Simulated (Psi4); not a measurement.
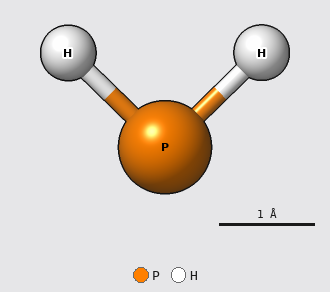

Figure 1. The structure (ball-and-stick view, seen on its broad side). Bond lengths as drawn: H–P 1.42 Å.

**PH₂: single-point calculation**

System: PH₂, multiplicity 2, SMILES [PH2].
Method: MP2/def2-TZVPP, UHF (Psi4 1.11).

The geometry comes from this level: PBE0-D4/def2-TZVP.

The input (calc.py)
```python
import psi4

psi4.set_memory(1600000000)
psi4.set_num_threads(1)
psi4.core.set_output_file('psi4.out', False)

geom = psi4.geometry("""
0 2
P      0.99348572    -0.58462457     0.48794618
H      0.21663820     1.98702812     0.33400909
H     -1.21012392    -1.40240355    -0.82197417
units au
symmetry c1
""")

psi4.set_options({
    'basis': 'def2-TZVPP',
    'reference': 'uhf',
    'puream': True,
    'scf_type': 'df',
    'num_frozen_docc': 5,
    'maxiter': 100,
})

result = psi4.energy("mp2", molecule=geom)
print(f'total energy {result:.8f} hartree = {result * 27.211386:.5f} eV')
```

Launched with:
```bash
python calc.py
```

Output
```
=> Loading Basis Set <=

    Name: DEF2-TZVPP
    Role: ORBITAL
    Keyword: BASIS

         ---------------------------------------------------------
                                   SCF
                              UHF Reference
                        1 Threads,   1525 MiB Core
         ---------------------------------------------------------

  ==> Geometry <==

    Molecular point group: c1
    Full point group: Cs

    Geometry (in Bohr), charge = 0, multiplicity = 2:

       Center              X                  Y                   Z               Mass
    ------------   -----------------  -----------------  -----------------  -----------------
         P            0.101316944322    -0.053817661442    -0.000000000000    30.973761998420
         H           -0.652724852062     2.529205223531     0.000000000000     1.007825032230
         H           -2.461076472049    -0.875212334372    -0.000000000000     1.007825032230

  Running in c1 symmetry.

  Rotational constants: A =      9.02270  B =      8.03923  C =      4.25131 [cm^-1]
  Rotational constants: A = 270493.81645  B = 241010.12881  C = 127451.11773 [MHz]
  Nuclear repulsion =   11.408385686419805

  Charge       = 0
  Multiplicity = 2
  Electrons    = 17
  Nalpha       = 9
  Nbeta        = 8

  ==> Algorithm <==

  SCF Algorithm Type is DF.
  DIIS enabled.
  MOM disabled.
  Fractional occupation disabled.
  Guess Type is SAD.
  Energy threshold   = 1.00e-08
  Density threshold  = 1.00e-08
  Integral threshold = 1.00e-12

  ==> Primary Basis <==

  Basis Set: DEF2-TZVPP
    Blend: DEF2-TZVPP
    Number of shells: 26
    Number of basis functions: 70
    Number of Cartesian functions: 78
    Spherical Harmonics?: true
    Max angular momentum: 3

   => Loading Basis Set <=

    Name: (DEF2-TZVPP AUX)
    Role: JKFIT
    Keyword: DF_BASIS_SCF

  ==> Integral Setup <==

  DFHelper Memory: AOs need 0.007 GiB; user supplied 1.118 GiB.
  SCF_SUBTYPE=INCORE selected. In-core MEM_DF algorithm will be used.
  Using in-core AOs.

  ==> MemDFJK: Density-Fitted J/K Matrices <==

    J tasked:                   Yes
    K tasked:                   Yes
    wK tasked:                   No
    Memory [MiB]:              1144
    Algorithm:                 Core
    Schwarz Cutoff:           1E-12
    Mask sparsity (%):       0.0000
    Fitting Condition:        1E-10

   => Auxiliary Basis Set <=

  Basis Set: (DEF2-TZVPP AUX)
    Blend: DEF2-UNIVERSAL-JKFIT
    Number of shells: 50
    Number of basis functions: 164
    Number of Cartesian functions: 195
    Spherical Harmonics?: true
    Max angular momentum: 4

  Minimum eigenvalue in the overlap matrix is 4.7751554817E-03.
  Reciprocal condition number of the overlap matrix is 1.0297889554E-03.
    Using symmetric orthogonalization.

  ==> Pre-Iterations <==

  SCF Guess: Superposition of Atomic Densities via on-the-fly atomic UHF (no occupation information).

   -------------------------
    Irrep   Nso     Nmo
   -------------------------
     A         70      70
   -------------------------
    Total      70      70
   -------------------------

  ==> Iterations <==

                           Total Energy        Delta E     RMS |[F,P]|

   @DF-UHF iter SAD:  -341.37678427849232   -3.41377e+02   0.00000e+00
   @DF-UHF iter   1:  -341.85787067743024   -4.81086e-01   2.92579e-03 DIIS/ADIIS
   @DF-UHF iter   2:  -341.87874416312076   -2.08735e-02   9.24718e-04 DIIS/ADIIS
   @DF-UHF iter   3:  -341.88137570070563   -2.63154e-03   3.24955e-04 DIIS/ADIIS
   @DF-UHF iter   4:  -341.88231035333399   -9.34653e-04   8.50880e-05 DIIS
   @DF-UHF iter   5:  -341.88238239919059   -7.20459e-05   2.56380e-05 DIIS
   @DF-UHF iter   6:  -341.88238909583833   -6.69665e-06   8.79421e-06 DIIS
   @DF-UHF iter   7:  -341.88238989017862   -7.94340e-07   2.62498e-06 DIIS
   @DF-UHF iter   8:  -341.88238996156940   -7.13908e-08   6.73961e-07 DIIS
   @DF-UHF iter   9:  -341.88238996622340   -4.65400e-09   2.15530e-07 DIIS
   @DF-UHF iter  10:  -341.88238996681031   -5.86908e-10   8.08455e-08 DIIS
   @DF-UHF iter  11:  -341.88238996690586   -9.55538e-11   3.87678e-08 DIIS
   @DF-UHF iter  12:  -341.88238996693030   -2.44427e-11   1.17818e-08 DIIS
   @DF-UHF iter  13:  -341.88238996693207   -1.76215e-12   2.88929e-09 DIIS
  Energy and wave function converged.

  ==> Post-Iterations <==

   @Spin Contamination Metric:   1.947525405E-02
   @S^2 Expected:                7.500000000E-01
   @S^2 Observed:                7.694752540E-01
   @S   Expected:                5.000000000E-01
   @S   Observed:                5.000000000E-01

    Orbital Energies [Eh]
    ---------------------

    Alpha Occupied:

       1A    -79.955593     2A     -7.500173     3A     -5.405328
       4A     -5.390997     5A     -5.389583     6A     -0.854080
       7A     -0.521886     8A     -0.430263     9A     -0.376278

    Alpha Virtual:

      10A      0.140964    11A      0.145232    12A      0.287613
      13A      0.296548    14A      0.340756    15A      0.383874
      16A      0.398429    17A      0.404557    18A      0.411578
      19A      0.471517    20A      0.583927    21A      0.690081
      22A      0.769884    23A      0.968724    24A      1.010816
      25A      1.037961    26A      1.082509    27A      1.197494
      28A      1.305195    29A      1.437590    30A      1.446396
      31A      1.452246    32A      1.563579    33A      1.603177
      34A      1.668403    35A      1.692528    36A      1.705775
      37A      1.743452    38A      1.800489    39A      1.822977
      40A      1.860234    41A      1.899625    42A      2.047552
      43A      2.294705    44A      2.870444    45A      2.945281
      46A      3.477969    47A      3.538459    48A      3.541301
      49A      3.661466    50A      3.861590    51A      3.864627
      52A      3.897179    53A      3.995163    54A      4.163429
      55A      4.212717    56A      4.233855    57A      4.253625
      58A      4.319354    59A      4.402703    60A      4.720839
      61A      4.908048    62A      6.222035    63A      6.224529
      64A      6.285233    65A      6.360592    66A      7.046914
      67A      7.839440    68A      8.155332    69A      8.349156
      70A     15.975439

    Beta Occupied:

       1A    -79.947697     2A     -7.491720     3A     -5.385992
       4A     -5.385864     5A     -5.371320     6A     -0.785296
       7A     -0.516251     8A     -0.408040

    Beta Virtual:

       9A      0.038327    10A      0.150055    11A      0.153698
      12A      0.290274    13A      0.327739    14A      0.408732
      15A      0.411992    16A      0.431496    17A      0.464181
      18A      0.467853    19A      0.475712    20A      0.601987
      21A      0.713834    22A      0.775753    23A      0.981851
      24A      1.013678    25A      1.057958    26A      1.088817
      27A      1.205740    28A      1.335286    29A      1.458571
      30A      1.470042    31A      1.478245    32A      1.591520
      33A      1.623828    34A      1.694519    35A      1.719529
      36A      1.745146    37A      1.746830    38A      1.807134
      39A      1.864700    40A      1.883056    41A      1.909694
      42A      2.054394    43A      2.303972    44A      2.869582
      45A      2.943862    46A      3.478411    47A      3.538299
      48A      3.542229    49A      3.662537    50A      3.859445
      51A      3.866549    52A      3.899107    53A      3.992589
      54A      4.161623    55A      4.213039    56A      4.231829
      57A      4.253816    58A      4.317535    59A      4.402007
      60A      4.721454    61A      4.907782    62A      6.229831
      63A      6.232813    64A      6.295737    65A      6.362435
      66A      7.049450    67A      7.870400    68A      8.158984
      69A      8.354114    70A     15.985174

    Final Occupation by Irrep:
              A
    DOCC [     8 ]
    SOCC [     1 ]
    NA   [     9 ]
    NB   [     8 ]

  @DF-UHF Final Energy:  -341.88238996693207

   => Energetics <=

    Nuclear Repulsion Energy =             11.4083856864198054
    One-Electron Energy =                -495.4651915158526663
    Two-Electron Energy =                 142.1744158625007515
    Total Energy =                       -341.8823899669321236

  UHF NO Occupations:
  HONO-2 :    7  A 1.9993624
  HONO-1 :    8  A 1.9912014
  HONO-0 :    9  A 1.0000000
  LUNO+0 :   10  A 0.0087986
  LUNO+1 :   11  A 0.0006376
  LUNO+2 :   12  A 0.0003354
  LUNO+3 :   13  A 0.0000045

Computation Completed

Properties will be evaluated at   0.000000,   0.000000,   0.000000 [a0]

Properties computed using the SCF density matrix

 Multipole Moments:

 ------------------------------------------------------------------------------------
     Multipole            Electronic (a.u.)      Nuclear  (a.u.)        Total (a.u.)
 ------------------------------------------------------------------------------------

 L = 1.  Multiply by 2.5417464519 to convert [e a0] to [Debye]
 Dipole X            :          1.3771090           -1.5940472           -0.2169381
 Dipole Y            :         -0.7314967            0.8467280            0.1152313
 Dipole Z            :          0.0000000            0.0000000            0.0000000
 Magnitude           :                                                    0.2456428

 ------------------------------------------------------------------------------------

	total time  =          1 seconds =       0.02 minutes

  //>>>>>>>>>>>>>>>>>>>>>>>>>>>>>>>>>>>//
  //               DFMP2               //
  //<<<<<<<<<<<<<<<<<<<<<<<<<<<<<<<<<<<//

   => Loading Basis Set <=

    Name: (DEF2-TZVPP AUX)
    Role: RIFIT
    Keyword: DF_BASIS_MP2

	 --------------------------------------------------------
	                          DF-MP2
	      2nd-Order Density-Fitted Moller-Plesset Theory
	              UMP2 Wavefunction,   1 Threads

	 --------------------------------------------------------

	 --------------------------------------------------------
	                 NBF =    70, NAUX =   183
	 --------------------------------------------------------
	   CLASS    FOCC     OCC    AOCC    AVIR     VIR    FVIR
	   ALPHA       5       9       4      61      61       0
	    BETA       5       8       3      62      62       0
	 --------------------------------------------------------

	-----------------------------------------------------------
	 ==================> DF-MP2 Energies <====================
	-----------------------------------------------------------
	 Reference Energy          =    -341.8823899669320667 [Eh]
	 Singles Energy            =      -0.0000000000000000 [Eh]
	 Same-Spin Energy          =      -0.0238122074168504 [Eh]
	 Opposite-Spin Energy      =      -0.1135713477926114 [Eh]
	 Correlation Energy        =      -0.1373835552094617 [Eh]
	 Total Energy              =    -342.0197735221415201 [Eh]
	-----------------------------------------------------------
	 ================> DF-SCS-MP2 Energies <==================
	-----------------------------------------------------------
	 SCS Same-Spin Scale       =       0.3333333333333333 [-]
	 SCS Opposite-Spin Scale   =       1.2000000000000000 [-]
	 SCS Same-Spin Energy      =      -0.0079374024722835 [Eh]
	 SCS Opposite-Spin Energy  =      -0.1362856173511336 [Eh]
	 SCS Correlation Energy    =      -0.1442230198234171 [Eh]
	 SCS Total Energy          =    -342.0266129867554810 [Eh]
	-----------------------------------------------------------

	total time  =          0 seconds =       0.00 minutes
```

Standard output
```
total energy -342.01977352 hartree = -9306.83208 eV
```

Key numbers

```json
{"quantity": "outcome", "value": "converged"}
{"quantity": "total energy", "value": "−342.019774 hartree"}
{"quantity": "SCF energy", "value": "−341.882390 hartree"}
{"quantity": "MP2 energy", "value": "−342.019774 hartree"}
{"quantity": "correlation energy", "value": "−0.137384 hartree"}
{"quantity": "basis functions", "value": "70"}
{"quantity": "⟨S²⟩", "value": "0.769"}
{"quantity": "hardware", "value": "1 thread of Intel Xeon @ 2.50GHz (Skylake/Cascade Lake), 16 GiB of memory available, shared host"}
{"quantity": "wall time", "value": "2.8 s"}
{"quantity": "peak memory", "value": "0.2 GiB"}
```
